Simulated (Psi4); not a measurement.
Field calculation of AlNH3O

The run: field calculation of AlNH3O, multiplicity 2. Method and program: M06/cc-pVDZ-DK, UKS, in an applied electric field (Psi4 1.11).

The geometry comes from this level: PBE0-D4/def2-TZVP (4 decimals).

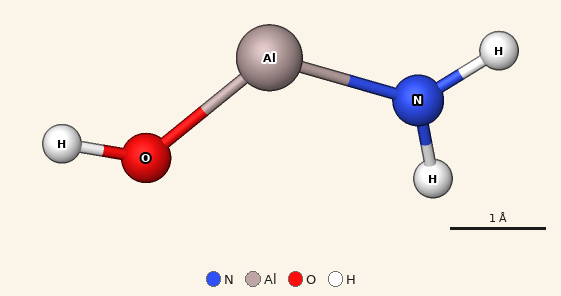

Fig. 1: The structure (ball-and-stick view, seen at a tilt). Sticks mark near contacts. Bond lengths as drawn: Al–N 1.77 Å, Al–O 1.71 Å, H–N 1.01 Å and H–O 0.96 Å.

The input (job.py):
```python
import psi4
from rdkit import Chem

psi4.set_memory(1600000000)
psi4.set_num_threads(1)
psi4.set_output_file('psi4.out', False)

rd = Chem.SDMolSupplier('alh3no.sdf', removeHs=False, sanitize=False)[0]
xyz = rd.GetConformer().GetPositions()
atoms = '\n'.join(f'{a.GetSymbol()} {x:.4f} {y:.4f} {z:.4f}' for a, (x, y, z) in zip(rd.GetAtoms(), xyz))
geom = psi4.geometry('0 2\n' + atoms + '\nsymmetry c1\nno_reorient\nno_com')

options = {'basis': 'cc-pVDZ-DK', 'reference': 'uks', 'scf_type': 'pk', 'perturb_h': True, 'perturb_with': 'dipole', 'perturb_dipole': [0.0, 0.005, 0.0]}
psi4.set_options(options)

energy_value, wavefunction = psi4.energy('m06', molecule=geom, return_wfn=True)
print(f'total energy {energy_value:.8f} hartree = {energy_value * 27.211386:.5f} eV')
```

File alh3no.sdf:
```

     RDKit          3D

  6  5  0  0  0  0  0  0  0  0999 V2000
   -0.9239    0.2402   -0.7608 N   0  0  0  0  0  0  0  0  0  0  0  0
    0.5952    0.6013    0.0707 Al  0  0  0  0  0  2  0  0  0  0  0  0
    1.1941   -0.6185    1.1012 O   0  0  0  0  0  0  0  0  0  0  0  0
   -1.4343   -0.6236   -0.6572 H   0  0  0  0  0  0  0  0  0  0  0  0
   -1.3947    0.8616   -1.3968 H   0  0  0  0  0  0  0  0  0  0  0  0
    2.0057   -0.5251    1.5968 H   0  0  0  0  0  0  0  0  0  0  0  0
  2  1  1  0
  3  2  1  0
  4  1  1  0
  5  1  1  0
  6  3  1  0
M  RAD  1   2   2
M  END
$$$$
```

Run on 1 thread of Intel Xeon (Granite Rapids), 96 GiB of memory available, shared host.

Launched with:
```bash
python job.py
```

The program's output:
```
Psi4 1.11 release

   => Loading Basis Set <=

    Name: CC-PVDZ-DK
    Role: ORBITAL
    Keyword: BASIS

         ---------------------------------------------------------
                                   SCF
                              UKS Reference
                        1 Threads,   1525 MiB Core
         ---------------------------------------------------------

  ==> Geometry <==

    Molecular point group: c1
    Full point group: C1

    Geometry (in Angstrom), charge = 0, multiplicity = 2:

       Center              X                  Y                   Z               Mass
    ------------   -----------------  -----------------  -----------------  -----------------
         N           -0.923900000000     0.240200000000    -0.760800000000    14.003074004430
         AL           0.595200000000     0.601300000000     0.070700000000    26.981538530000
         O            1.194100000000    -0.618500000000     1.101200000000    15.994914619570
         H           -1.434300000000    -0.623600000000    -0.657200000000     1.007825032230
         H           -1.394700000000     0.861600000000    -1.396800000000     1.007825032230
         H            2.005700000000    -0.525100000000     1.596800000000     1.007825032230

  Running in c1 symmetry.

  Rotational constants: A =      0.92031  B =      0.19878  C =      0.16350 [cm^-1]
  Rotational constants: A =  27590.28124  B =   5959.33785  C =   4901.55336 [MHz]
  Nuclear repulsion =   93.771494836406475

  Charge       = 0
  Multiplicity = 2
  Electrons    = 31
  Nalpha       = 16
  Nbeta        = 15

  ==> Algorithm <==

  SCF Algorithm Type is PK.
  DIIS enabled.
  MOM disabled.
  Fractional occupation disabled.
  Guess Type is SAD.
  Energy threshold   = 1.00e-06
  Density threshold  = 1.00e-06
  Integral threshold = 1.00e-12

  ==> Primary Basis <==

  Basis Set: CC-PVDZ-DK
    Blend: CC-PVDZ-DK
    Number of shells: 29
    Number of basis functions: 61
    Number of Cartesian functions: 64
    Spherical Harmonics?: true
    Max angular momentum: 2

  ==> DFT Potential <==

   => LibXC <=

    Version 7.1.2

   => Composite Functional: M06 <=

    Deriv               =              1
    GGA                 =           TRUE
    Meta                =           TRUE

    Exchange Hybrid     =           TRUE
    MP2 Hybrid          =          FALSE

   => Exchange Functionals <=

    1.0000   XC_HYB_MGGA_X_M06

   => Exact (HF) Exchange <=

    0.2700               HF

   => Correlation Functionals <=

    1.0000    XC_MGGA_C_M06

   => LibXC Density Thresholds  <==

    XC_MGGA_C_M06:  1.00E-12
    XC_HYB_MGGA_X_M06:  1.00E-15

   => Molecular Quadrature <=

    Radial Scheme          =       TREUTLER
    Pruning Scheme         =           NONE
    Nuclear Scheme         =       TREUTLER

    Blocking Scheme        =         OCTREE
    BS radius alpha        =              1
    Pruning alpha          =              1
    Radial Points          =             75
    Spherical Points       =            302
    Total Points           =         131029
    Total Blocks           =           1035
    Max Points             =            256
    Max Functions          =             61
    Weights Tolerance      =       1.00E-15

  ==> Integral Setup <==

  Using in-core PK algorithm.
   Calculation information:
      Number of atoms:                   6
      Number of AO shells:              29
      Number of primitives:            109
      Number of atomic orbitals:        64
      Number of basis functions:        61

      Integral cutoff                 1.00e-12
      Number of threads:                 1

  Performing in-core PK
  Using 3577772 doubles for integral storage.
  We computed 92474 shell quartets total.
  Whereas there are 94830 unique shell quartets.

  ==> DiskJK: Disk-Based J/K Matrices <==

    J tasked:                  Yes
    K tasked:                  Yes
    wK tasked:                  No
    Memory [MiB]:              654
    Schwarz Cutoff:          1E-12

  Cached 100.0% of DFT collocation blocks in 0.479 [GiB].

  Perturbing V by 0.005000 mu(y).
  Minimum eigenvalue in the overlap matrix is 1.7952255637E-02.
  Reciprocal condition number of the overlap matrix is 3.9871965091E-03.
    Using symmetric orthogonalization.

  ==> Pre-Iterations <==

  SCF Guess: Superposition of Atomic Densities via on-the-fly atomic UHF (no occupation information).

   -------------------------
    Irrep   Nso     Nmo
   -------------------------
     A         61      61
   -------------------------
    Total      61      61
   -------------------------

  ==> Iterations <==

                        Total Energy        Delta E     RMS |[F,P]|

   @UKS iter SAD:  -373.35484652527015   -3.73355e+02   0.00000e+00
   @UKS iter   1:  -373.59740812105832   -2.42562e-01   1.76059e-02 ADIIS/DIIS
   @UKS iter   2:  -372.47155024721923    1.12586e+00   2.93014e-02 ADIIS/DIIS
   @UKS iter   3:  -374.07596583245623   -1.60442e+00   1.79911e-03 ADIIS/DIIS
   @UKS iter   4:  -374.08183238312745   -5.86655e-03   1.00008e-03 ADIIS/DIIS
   @UKS iter   5:  -374.08331997419339   -1.48759e-03   4.70169e-04 ADIIS/DIIS
   @UKS iter   6:  -374.08379046189231   -4.70488e-04   1.29764e-04 ADIIS/DIIS
   @UKS iter   7:  -374.08385279022815   -6.23283e-05   3.77639e-05 DIIS
   @UKS iter   8:  -374.08385993875498   -7.14853e-06   1.88189e-05 DIIS
   @UKS iter   9:  -374.08386295960236   -3.02085e-06   7.91237e-06 DIIS
   @UKS iter  10:  -374.08386320007241   -2.40470e-07   1.49719e-06 DIIS
   @UKS iter  11:  -374.08386321319000   -1.31176e-08   2.07622e-07 DIIS
  Energy and wave function converged.

  ==> Post-Iterations <==

   Electrons on quadrature grid:
      Nalpha   =   16.0000185277 ; deviation = 1.853e-05
      Nbeta    =   15.0000183976 ; deviation = 1.840e-05
      Ntotal   =   31.0000369253 ; deviation = 3.693e-05

   @Spin Contamination Metric:   5.611044360E-04
   @S^2 Expected:                7.500000000E-01
   @S^2 Observed:                7.505611044E-01
   @S   Expected:                5.000000000E-01
   @S   Observed:                5.000000000E-01

    Orbital Energies [Eh]
    ---------------------

    Alpha Occupied:

       1A    -56.089598     2A    -19.182836     3A    -14.357952
       4A     -4.207457     5A     -2.730992     6A     -2.729986
       7A     -2.727284     8A     -0.991312     9A     -0.837833
      10A     -0.506810    11A     -0.478394    12A     -0.418720
      13A     -0.357010    14A     -0.327959    15A     -0.267159
      16A     -0.202098

    Alpha Virtual:

      17A     -0.004569    18A      0.037823    19A      0.052062
      20A      0.111640    21A      0.136088    22A      0.137024
      23A      0.192508    24A      0.218484    25A      0.278259
      26A      0.293738    27A      0.305454    28A      0.309216
      29A      0.352491    30A      0.514753    31A      0.565491
      32A      0.648437    33A      0.651634    34A      0.701899
      35A      0.825820    36A      0.882070    37A      0.986470
      38A      1.045302    39A      1.085041    40A      1.175065
      41A      1.224061    42A      1.307109    43A      1.383183
      44A      1.442962    45A      1.499704    46A      1.653857
      47A      1.760484    48A      1.953452    49A      2.007096
      50A      2.061546    51A      2.137643    52A      2.156616
      53A      2.253542    54A      2.409753    55A      2.680026
      56A      2.756502    57A      2.767431    58A      2.897863
      59A      2.942082    60A      2.976702    61A      3.665958

    Beta Occupied:

       1A    -56.087340     2A    -19.180372     3A    -14.356061
       4A     -4.204795     5A     -2.728892     6A     -2.726590
       7A     -2.724824     8A     -0.984127     9A     -0.834242
      10A     -0.502343    11A     -0.474045    12A     -0.410351
      13A     -0.341130    14A     -0.322724    15A     -0.264603

    Beta Virtual:

      16A     -0.133696    17A      0.001488    18A      0.044553
      19A      0.056239    20A      0.119320    21A      0.137386
      22A      0.146327    23A      0.238773    24A      0.244054
      25A      0.275096    26A      0.289148    27A      0.301183
      28A      0.310225    29A      0.355852    30A      0.509131
      31A      0.564700    32A      0.645397    33A      0.653549
      34A      0.702729    35A      0.828654    36A      0.885837
      37A      0.983244    38A      1.047600    39A      1.090845
      40A      1.174502    41A      1.223881    42A      1.307941
      43A      1.382028    44A      1.441722    45A      1.500117
      46A      1.650246    47A      1.761066    48A      1.954881
      49A      2.009968    50A      2.063353    51A      2.141945
      52A      2.157785    53A      2.255498    54A      2.413780
      55A      2.688053    56A      2.758460    57A      2.773828
      58A      2.898043    59A      2.945467    60A      2.984988
      61A      3.669392

    Final Occupation by Irrep:
              A
    DOCC [    15 ]
    SOCC [     1 ]
    NA   [    16 ]
    NB   [    15 ]

  @UKS Final Energy:  -374.08386321319000

   => Energetics <=

    Nuclear Repulsion Energy =             93.7714948364064753
    One-Electron Energy =                -704.2186710546253607
    Two-Electron Energy =                 262.4980248229619519
    DFT Exchange-Correlation Energy =     -26.1347118179331410
    Empirical Dispersion Energy =           0.0000000000000000
    VV10 Nonlocal Energy =                  0.0000000000000000
    Total Energy =                       -374.0838632131899999

  UHF NO Occupations:
  HONO-2 :   14  A 1.9999175
  HONO-1 :   15  A 1.9998932
  HONO-0 :   16  A 1.0000000
  LUNO+0 :   17  A 0.0001068
  LUNO+1 :   18  A 0.0000825
  LUNO+2 :   19  A 0.0000484
  LUNO+3 :   20  A 0.0000151

Computation Completed

Properties will be evaluated at   0.000000,   0.000000,   0.000000 [a0]

Properties computed using the SCF density matrix

 Multipole Moments:

 ------------------------------------------------------------------------------------
     Multipole            Electronic (a.u.)      Nuclear  (a.u.)        Total (a.u.)
 ------------------------------------------------------------------------------------

 L = 1.  Multiply by 2.5417464519 to convert [e a0] to [Debye]
 Dipole X            :        -18.8580015           18.8968833            0.0388818
 Dipole Y            :         -7.9524807            8.0562804            0.1037997
 Dipole Z            :         -7.5755777            7.4566703           -0.1189074
 Magnitude           :                                                    0.1625581

 ------------------------------------------------------------------------------------

	total time  =          7 seconds =       0.12 minutes
```

Key numbers:

```json
{"quantity": "outcome", "value": "converged"}
{"quantity": "total energy", "value": "−374.083863 hartree"}
{"quantity": "basis functions", "value": "61"}
{"quantity": "⟨S²⟩", "value": "0.751"}
{"quantity": "dipole moment", "value": "0.41 D"}
{"quantity": "wall time", "value": "8.4 s"}
{"quantity": "peak memory", "value": "0.85 GiB"}
```
